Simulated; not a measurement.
## Run report: Bk (charge +0.75), atomic calculation

Bk with charge +0.75 in the configuration [Rn] 5f9.25 7s1. Computed at this level: scalar-relativistic Kohn-Sham, r2SCAN, spin-unpolarised, spherical densities, finite nucleus (the in-house radial solver).

The input:
```
Z 97
configuration [Rn] 5f9.25 7s1
relativity scalar-relativistic
functional r2scan,r2scan
spin unpolarised
nucleus finite rms 5.8153 fm
c 137.035999084
```

Energies in input and log are in hartree, lengths in bohr (the nuclear radius in fm).

Hardware: 1 CPU thread, shared host.

Output:
```
1s      1   2.0000       -4858.45639405
2s      1   2.0000        -928.83931074
2p      1   6.0000        -756.72489695
3s      1   2.0000        -239.13418259
3p      1   6.0000        -191.79894265
3d      1  10.0000        -153.87018941
4s      1   2.0000         -63.18168057
4p      1   6.0000         -47.70545378
4d      1  10.0000         -33.19186959
4f      1  14.0000         -18.26050711
5s      1   2.0000         -14.44721604
5p      1   6.0000          -9.56553434
5d      1  10.0000          -4.67386601
5f      1   9.2500          -0.26109769
6s      1   2.0000          -2.17766882
6p      1   6.0000          -1.04607964
7s      1   1.0000          -0.26950791
Etot -32051.72868154695
Ekin 38549.057903015244
Encl -81911.74896391173
Eh 11830.978118815961
Exc -520.0157394664271
err 6.098419485398962e-06
it 12
```

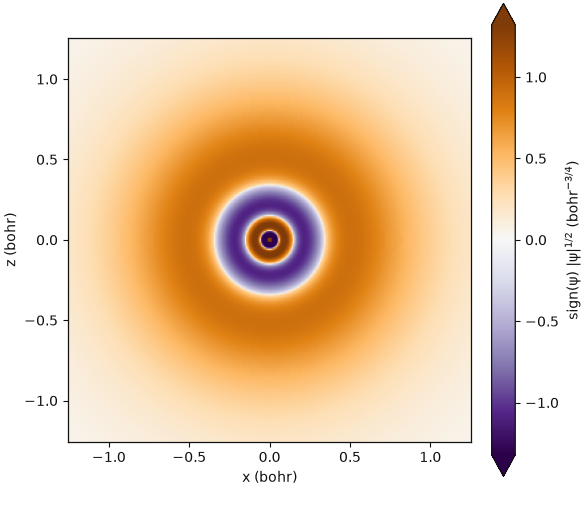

*One occupied orbital is shown. In the xz plane through the nucleus, the colour gives the signed square root of ψ. The radial function comes from the spherical calculation and is multiplied by a real spherical harmonic; the overall sign is chosen so that the largest lobe of P(r) is positive; at the scalar-relativistic level it is the large component.*

It is 5s. It has no angular node and 4 radial nodes, at r = 0.0140, 0.0583, 0.151 and 0.342 bohr; only the outer 3 can be made out at this scale. The outermost maximum of P² lies at 0.576 bohr, ⟨r⟩ = 0.603 bohr, 90 % of the charge lies within 0.850 bohr, and the eigenvalue is −393.1 eV, with 2 electrons in the shell.

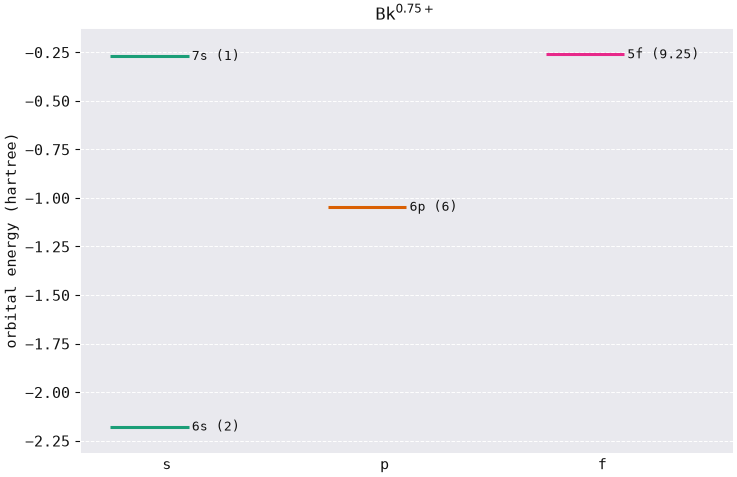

*The outer levels are drawn (occupations in brackets).*

The highest occupied level is 5f at −0.261 hartree. From the top down the occupied levels run 5f (−0.261 hartree), 7s (−0.270 hartree), 6p (−1.05 hartree), 6s (−2.18 hartree).

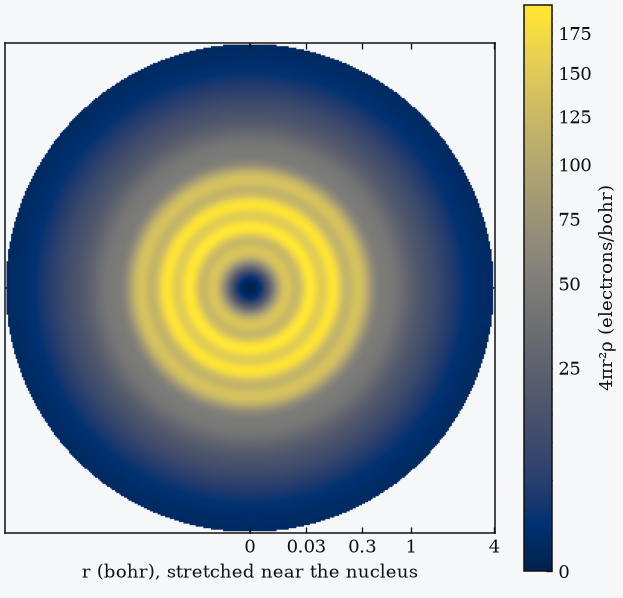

*The radial density 4πr²ρ as a disc about the nucleus, with the radius drawn as r to the power 0.3.*

There are 4 maxima, at r = 0.00767, 0.0392, 0.110 and 0.268 bohr, parted by minima at 0.0159, 0.0692 and 0.193 bohr, inside which lie 1.8, 10.8 and 30.2 electrons. The configuration has 7 principal shells, so not every shell has a maximum of its own.

Summary:

```
                       quantity                value
                        outcome            converged
                   total energy  −32051.7287 hartree
                 kinetic energy   38549.0579 hartree
        electron–nucleus energy  −81911.7490 hartree
                 Hartree energy   11830.9781 hartree
    exchange–correlation energy  −520.015739 hartree
radius at density 0.001 e/bohr³            4.55 bohr
                 SCF iterations                   12
```

Cost: the run behind this took 0.13 s of wall time on one thread (processor not recorded).
